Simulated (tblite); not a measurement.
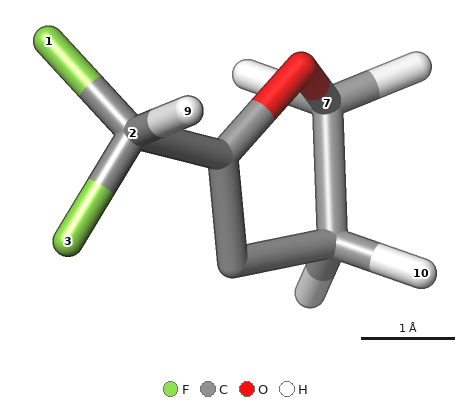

Figure 1. The input geometry (stick view, seen at an oblique angle; atoms are numbered from 1 in the order of the input). Bond lengths as drawn: C–C 1.33 to 1.52 Å, C–F 1.38 to 1.39 Å, C–H 1.09 to 1.12 Å and C–O 1.38 to 1.42 Å.

**Geometry relaxation, with input and output: C5H5F2O (part 1 of 2)**

C5H5F2O, multiplicity 2, computed with GFN2-xTB geometry optimisation, gas phase (tblite 0.8.0).

It belongs to a series of runs on one base structure; here: H removed from sp2 C.

Input file:
```
{"job": {"kind": "relax", "xc": "GFN2-xTB", "basis": "xTB"}, "charge": 0, "multiplicity": 2}
F      2.585400     0.518000     1.220600
C      2.157700     0.093000    -0.029700
F      2.627500    -1.194900    -0.212500
C      0.663200     0.039900    -0.140200
C     -0.012600    -1.074200    -0.387000
C     -1.461800    -0.650700    -0.410600
C     -1.421600     0.615700     0.432700
O     -0.163800     1.129000     0.031300
H      2.514400     0.748900    -0.827100
H     -1.775000    -0.454300    -1.439400
H     -2.082500    -1.433000     0.026600
H     -1.358500     0.383200     1.522100
H     -2.276600     1.280000     0.195400
```

The first line tells a small driver script what to run in tblite; the rest is the geometry in Å.

Run on 1 CPU thread, shared host.

Launched with:
```bash
OMP_NUM_THREADS=1 python <driver script> task.json out
```

What the program printed:
```
step      E/eV     max force
  0    -724.84986    1.953
  1    -725.00658    1.010
  2    -725.08653    0.802
  3    -725.12814    0.565
  4    -725.16045    0.407
  5    -725.18165    0.401
  6    -725.20409    0.467
  7    -725.22989    0.438
  8    -725.24606    0.345
  9    -725.25528    0.287
 10    -725.26276    0.260
 11    -725.27154    0.276
 12    -725.28237    0.263
 13    -725.29168    0.251
 14    -725.29806    0.221
 15    -725.30309    0.187
 16    -725.30812    0.172
 17    -725.31291    0.177
 18    -725.31702    0.162
 19    -725.32079    0.155
 20    -725.32462    0.164
 21    -725.32801    0.128
 22    -725.33018    0.116
 23    -725.33143    0.085
 24    -725.33239    0.083
 25    -725.33327    0.079
 26    -725.33407    0.089
 27    -725.33497    0.086
 28    -725.33624    0.099
 29    -725.33800    0.137
 30    -725.33996    0.118
 31    -725.34154    0.106
 32    -725.34290    0.118
 33    -725.34421    0.119
 34    -725.34545    0.084
 35    -725.34624    0.066
 36    -725.34679    0.062
 37    -725.34726    0.073
 38    -725.34783    0.070
 39    -725.34843    0.079
 40    -725.34897    0.072
 41    -725.34951    0.060
 42    -725.35018    0.065
 43    -725.35102    0.081
 44    -725.35209    0.091
 45    -725.35345    0.112
 46    -725.35541    0.148
 47    -725.35689    0.216
 48    -725.36114    0.132
 49    -725.36683    0.130
 50    -725.36816    0.395
 51    -725.37326    0.255
 52    -725.37698    0.172
 53    -725.37756    0.550
 54    -725.38375    0.125
 55    -725.38553    0.116
 56    -725.38717    0.256
 57    -725.38837    0.127
 58    -725.38949    0.066
 59    -725.39146    0.063
 60    -725.39252    0.087
 61    -725.39307    0.079
 62    -725.39366    0.083
 63    -725.39413    0.080
 64    -725.39460    0.084
 65    -725.39506    0.062
 66    -725.39552    0.089
 67    -725.39617    0.063
 68    -725.39713    0.081
 69    -725.39883    0.081
 70    -725.40017    0.077
 71    -725.39998    0.274
 72    -725.40189    0.060
 73    -725.40231    0.046
 74    -725.40286    0.092
 75    -725.40317    0.070
 76    -725.40359    0.039
 77    -725.40378    0.050
 78    -725.40392    0.024
 79    -725.40399    0.036
 80    -725.40406    0.019
 81    -725.40411    0.016
 82    -725.40415    0.018
 83    -725.40419    0.019
 84    -725.40425    0.020
 85    -725.40430    0.017
 86    -725.40435    0.020
 87    -725.40441    0.019
 88    -725.40446    0.016
 89    -725.40452    0.019
 90    -725.40457    0.020
 91    -725.40465    0.021
 92    -725.40473    0.023
 93    -725.40482    0.024
 94    -725.40490    0.026
 95    -725.40499    0.028
 96    -725.40512    0.026
 97    -725.40522    0.024
 98    -725.40533    0.023
 99    -725.40541    0.019
100    -725.40546    0.021
101    -725.40546    0.029
102    -725.40551    0.010
103    -725.40552    0.004
```

Trajectory as extended XYZ (Å, eV, eV/Å), 17 of the 104 frames kept, from step=0 to step=103:
```
13
Properties=species:S:1:pos:R:3:forces:R:3 step=0 energy=-724.84986
F     2.5854    0.5180    1.2206   -0.2190  -0.3660  -1.2210
C     2.1577    0.0930   -0.0297   -0.2740  -0.2920   0.5520
F     2.6275   -1.1949   -0.2125   -0.0970   1.2020   0.1950
C     0.6632    0.0399   -0.1402    0.4620  -1.1250   0.2020
C    -0.0126   -1.0742   -0.3870   -0.8590   1.4250   0.0740
C    -1.4618   -0.6507   -0.4106   -0.6910  -1.8170   0.1850
C    -1.4216    0.6157    0.4327   -0.2050  -0.5130  -0.2150
O    -0.1638    1.1290    0.0313    0.9450   1.2540   0.4410
H     2.5144    0.7489   -0.8271    0.7270   0.1100   0.1610
H    -1.7750   -0.4543   -1.4394   -0.0510  -0.0440   0.0450
H    -2.0825   -1.4330    0.0266   -0.2470   0.0730  -0.1160
H    -1.3585    0.3832    1.5221   -0.2860   0.1630  -0.4980
H    -2.2766    1.2800    0.1954    0.7950  -0.0700   0.1940
13
Properties=species:S:1:pos:R:3:forces:R:3 step=6 energy=-725.20409
F     2.5828    0.5194    1.1711   -0.0920   0.0370  -0.0710
C     2.1509    0.1048   -0.0492    0.2060  -0.0160   0.1490
F     2.6651   -1.1395   -0.2139    0.0030   0.1270  -0.0960
C     0.6627    0.0301   -0.1216    0.2480  -0.3280  -0.2220
C    -0.0689   -1.0366   -0.3883   -0.0800   0.0710   0.0520
C    -1.5191   -0.7094   -0.4071    0.1470  -0.1320  -0.0680
C    -1.4005    0.5969    0.4050   -0.2850  -0.0650   0.1400
O    -0.1124    1.1491    0.1274    0.1180  -0.0540   0.0780
H     2.6049    0.7691   -0.8019   -0.0210   0.0330  -0.0080
H    -1.8180   -0.4991   -1.4408   -0.1830  -0.1770   0.0960
H    -2.1646   -1.4733    0.0394    0.1530   0.3450  -0.0680
H    -1.4030    0.3802    1.4749   -0.1990  -0.1580   0.2140
H    -2.1843    1.3089    0.1873   -0.0170   0.3140  -0.1970
13
Properties=species:S:1:pos:R:3:forces:R:3 step=13 energy=-725.29168
F     2.5533    0.5305    1.1619    0.0320   0.0220   0.1210
C     2.1696    0.1076   -0.0651    0.1030  -0.0500   0.0570
F     2.7486   -1.0982   -0.2500    0.0560  -0.1080  -0.0540
C     0.6848   -0.0214   -0.1409   -0.0290   0.0460   0.0260
C    -0.0808   -1.0552   -0.4251   -0.0040  -0.0660  -0.1090
C    -1.5197   -0.7032   -0.4116   -0.0610  -0.0740   0.0330
C    -1.4040    0.5997    0.4125   -0.0270   0.0580   0.0090
O    -0.0636    1.0832    0.2362   -0.0780  -0.0400   0.2120
H     2.6111    0.8013   -0.7958   -0.1070   0.1130  -0.0980
H    -1.8947   -0.5633   -1.4273   -0.0030   0.1060  -0.0400
H    -2.1565   -1.4218    0.0885   -0.0280  -0.1780   0.0810
H    -1.5605    0.3495    1.4752    0.1330   0.1590  -0.1420
H    -2.0920    1.3918    0.1236    0.0120   0.0110  -0.0950
13
Properties=species:S:1:pos:R:3:forces:R:3 step=19 energy=-725.32079
F     2.5529    0.5191    1.1694    0.0940  -0.0130  -0.0120
C     2.1785    0.0995   -0.0619   -0.0610   0.0000  -0.0130
F     2.8058   -1.0769   -0.2807   -0.0150   0.0170  -0.0380
C     0.6930   -0.0581   -0.1247   -0.0790   0.0080   0.0940
C    -0.0878   -1.0554   -0.4829    0.0200  -0.0740  -0.0150
C    -1.5272   -0.7128   -0.4073    0.0160   0.0780   0.0250
C    -1.4080    0.6040    0.4029    0.0950   0.0460   0.0980
O    -0.0345    1.0236    0.3434   -0.0500   0.0680  -0.0670
H     2.5484    0.8322   -0.7996    0.0480   0.0160   0.0450
H    -1.9345   -0.5558   -1.4079   -0.0950  -0.0480   0.0100
H    -2.1266   -1.4450    0.1299    0.0200  -0.0480  -0.1130
H    -1.6297    0.4007    1.4555   -0.0900   0.0620   0.0310
H    -2.0346    1.4256    0.0462    0.0970  -0.1120  -0.0450
13
Properties=species:S:1:pos:R:3:forces:R:3 step=26 energy=-725.33407
F     2.5877    0.5023    1.1708    0.0440  -0.0710  -0.0320
C     2.1825    0.0978   -0.0567   -0.0450   0.0150  -0.0180
F     2.8258   -1.0605   -0.3229   -0.0370   0.0420  -0.0060
C     0.6964   -0.0792   -0.0920   -0.0150   0.0140  -0.0090
C    -0.0890   -1.0472   -0.5152    0.0220  -0.0060  -0.0020
C    -1.5299   -0.7163   -0.4006    0.0280   0.0060   0.0120
C    -1.4055    0.6034    0.4086   -0.0190   0.0210  -0.0190
O    -0.0248    0.9948    0.3980    0.0030   0.0030   0.0350
H     2.5197    0.8578   -0.7848    0.0280  -0.0260   0.0370
H    -1.9847   -0.5607   -1.3824    0.0400  -0.0220   0.0180
H    -2.1038   -1.4752    0.1288    0.0320   0.0150   0.0270
H    -1.7019    0.4593    1.4523   -0.0160  -0.0180  -0.0110
H    -1.9771    1.4244   -0.0217   -0.0650   0.0270  -0.0320
13
Properties=species:S:1:pos:R:3:forces:R:3 step=32 energy=-725.34290
F     2.6535    0.4375    1.1704   -0.0940  -0.0250   0.0300
C     2.1862    0.1030   -0.0552    0.0300  -0.0060  -0.0150
F     2.7946   -1.0573   -0.3882   -0.0290  -0.0290  -0.0500
C     0.6958   -0.0591   -0.0697    0.0500   0.0150   0.0190
C    -0.0739   -1.0281   -0.5210   -0.0160   0.0800   0.0850
C    -1.5178   -0.7240   -0.3872   -0.0290   0.0150  -0.0280
C    -1.4238    0.6126    0.3988   -0.0040  -0.0270  -0.0120
O    -0.0393    0.9934    0.4469    0.0340   0.0140   0.0040
H     2.5353    0.8804   -0.7576   -0.0550   0.0190  -0.0020
H    -1.9879   -0.5852   -1.3615   -0.0080  -0.0560  -0.0520
H    -2.0694   -1.4886    0.1588    0.0480   0.0080   0.0090
H    -1.7787    0.4928    1.4261    0.0310   0.0050   0.0290
H    -1.9790    1.4231   -0.0784    0.0420  -0.0130  -0.0160
13
Properties=species:S:1:pos:R:3:forces:R:3 step=39 energy=-725.34843
F     2.6701    0.3752    1.1789    0.0050  -0.0130   0.0370
C     2.1842    0.1038   -0.0535    0.0120   0.0080  -0.0020
F     2.7632   -1.0505   -0.4533    0.0200  -0.0150  -0.0130
C     0.6971   -0.0406   -0.0498   -0.0160  -0.0200  -0.0100
C    -0.0628   -1.0083   -0.5144   -0.0450  -0.0360  -0.0030
C    -1.5084   -0.7289   -0.3808   -0.0280   0.0230   0.0180
C    -1.4300    0.6192    0.3902    0.0200   0.0340  -0.0070
O    -0.0438    0.9994    0.4801   -0.0160  -0.0260  -0.0300
H     2.5243    0.9036   -0.7313    0.0200   0.0760   0.0090
H    -1.9895   -0.6233   -1.3549    0.0020  -0.0080   0.0100
H    -2.0322   -1.4974    0.1853   -0.0070  -0.0090   0.0130
H    -1.8176    0.5230    1.4090    0.0270   0.0010  -0.0280
H    -1.9588    1.4253   -0.1234    0.0080  -0.0140   0.0060
13
Properties=species:S:1:pos:R:3:forces:R:3 step=45 energy=-725.35345
F     2.6713    0.3002    1.1977   -0.0290  -0.0280  -0.0690
C     2.1828    0.1093   -0.0528    0.0190  -0.0470   0.0280
F     2.7676   -1.0134   -0.5290    0.0710   0.0810  -0.0290
C     0.6979   -0.0582   -0.0505   -0.0100   0.0450   0.0020
C    -0.0709   -1.0161   -0.5209    0.0510  -0.0360   0.0050
C    -1.5142   -0.7363   -0.3632    0.0330  -0.0420  -0.0280
C    -1.4257    0.6298    0.3726   -0.0110  -0.0110   0.0150
O    -0.0353    0.9748    0.4990   -0.0230   0.0770   0.0100
H     2.5062    0.9677   -0.6713    0.0010  -0.0820   0.0640
H    -2.0120   -0.6632   -1.3299   -0.0520   0.0230  -0.0060
H    -2.0112   -1.5034    0.2305   -0.0360   0.0410   0.0140
H    -1.8514    0.5682    1.3769    0.0230   0.0250   0.0170
H    -1.9095    1.4411   -0.1766   -0.0360  -0.0460  -0.0220
13
Properties=species:S:1:pos:R:3:forces:R:3 step=52 energy=-725.37698
F     2.6790   -0.0226    1.2162   -0.0070  -0.0970   0.0320
C     2.1800    0.1115   -0.0386    0.0250   0.0180   0.0170
F     2.7720   -0.8408   -0.7930    0.0280   0.0440   0.0140
C     0.6951   -0.0514   -0.0617    0.0890  -0.0850   0.0130
C    -0.0644   -1.0480   -0.4690   -0.0390   0.1670   0.0050
C    -1.5089   -0.7698   -0.3118   -0.0410   0.0480   0.0950
C    -1.4247    0.6556    0.3091   -0.0240  -0.0130  -0.0060
O    -0.0397    1.0074    0.4372    0.0850  -0.0280  -0.0920
H     2.4985    1.1025   -0.3983   -0.0270   0.0150  -0.0790
H    -2.0558   -0.7730   -1.2565    0.0860  -0.0350   0.0290
H    -1.9773   -1.4795    0.3696   -0.0470  -0.0370  -0.0200
H    -1.8637    0.7024    1.3060   -0.0660  -0.0480   0.0480
H    -1.8945    1.4063   -0.3269   -0.0610   0.0490  -0.0570
```

The GFN2-xTB geometry optimisation behind this (13 atoms in its input) took 0.41 s of wall time on one thread of Arm Neoverse V2, with a peak memory of 0.18 GiB. The machine was shared with other jobs, which can slow a run.
